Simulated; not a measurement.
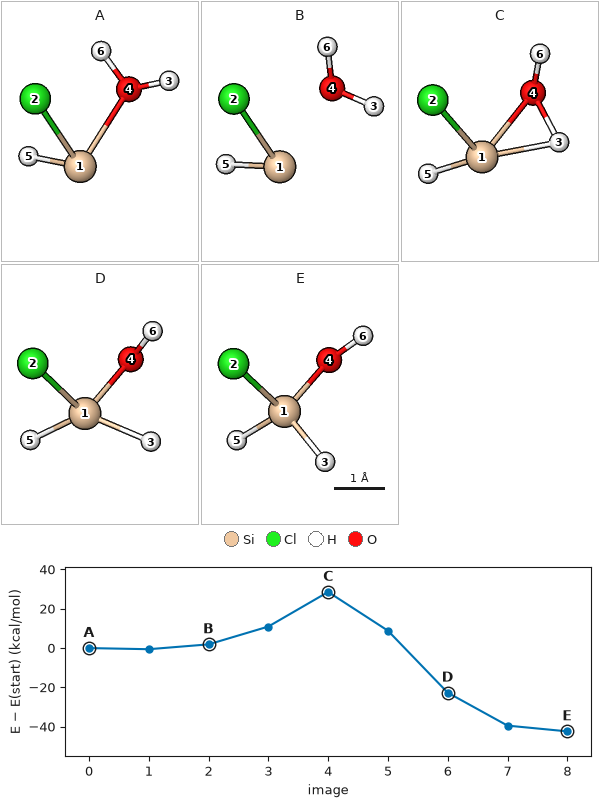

A search for the minimum-energy path of SiH$_{3}$OCl by the nudged elastic band. Images are numbered from 0 (start) to 8 (end). Frames A to E are images 0, 2, 4, 6, 8. Style: ball-and-stick. Shown from a free direction.

These are results of RKS B3LYP-D4/cc-pVDZ, not measurements.

The input:
```yaml
crystal:
  periodic: [false, false, false]
  atoms:
    - {symbol: Si, position_ang: [-0.695792, 0.769798, 0.713718]}
    - {symbol: Cl, position_ang: [0.606374, 1.820540, -0.640463]}
    - {symbol: H, position_ang: [1.017367, -1.108148, 0.767031]}
    - {symbol: O, position_ang: [0.233392, -0.995848, 0.216227]}
    - {symbol: H, position_ang: [-1.706810, 0.401217, -0.362227]}
    - {symbol: H, position_ang: [0.545469, -0.887560, -0.694187]}
basis:
  gaussian: {orbitals: cc-pVDZ}
hamiltonian: {xc: {name: B3LYP}, dispersion: d4}
neb:
  images: 7
  climbing: true
  max_iterations: 60
  initial_path: idpp
  spring: 10.0
  final_atoms:
    - {symbol: Si, position_ang: [-0.258886, 0.170953, 0.239063]}
    - {symbol: Cl, position_ang: [0.557048, 1.935763, -0.426849]}
    - {symbol: H, position_ang: [0.270716, -0.030927, 1.607152]}
    - {symbol: O, position_ang: [0.117774, -1.069412, -0.753543]}
    - {symbol: H, position_ang: [-1.727882, 0.289701, 0.208781]}
    - {symbol: H, position_ang: [1.041229, -1.296078, -0.874504]}
```

Run as
```bash
dft run in.yaml --threads 2 --pin off --events-out ev --progress --plain --max-ram 4352MiB
```

> Describe the mechanism and the energy profile.

The highest point, image 4, lies 28.6 kcal/mol above the start and 70.9 kcal/mol above the end; the end is at −42.4 kcal/mol relative to the start. A hydrogen atom shifts from one atom to another. Breaking: H3–O4 (0.96 → 1.33 at the top → 2.58 Å). Forming: Si1–H3 (2.54 → 1.62 at the top → 1.48 Å). The band converged in 11 iterations. The largest component of the band force went from 4.8 to 0.022 eV/Å. The climbing image converged on the top of the path. Its curvatures weren't checked. The largest force component is 0.63 eV/Å at the start and 1.05 eV/Å at the end; unless such forces sit on atoms held in place, that end is no minimum, and the barrier measured from it can be far off.

The run took 90 s on 2 threads of Arm Neoverse V2, on a shared host.
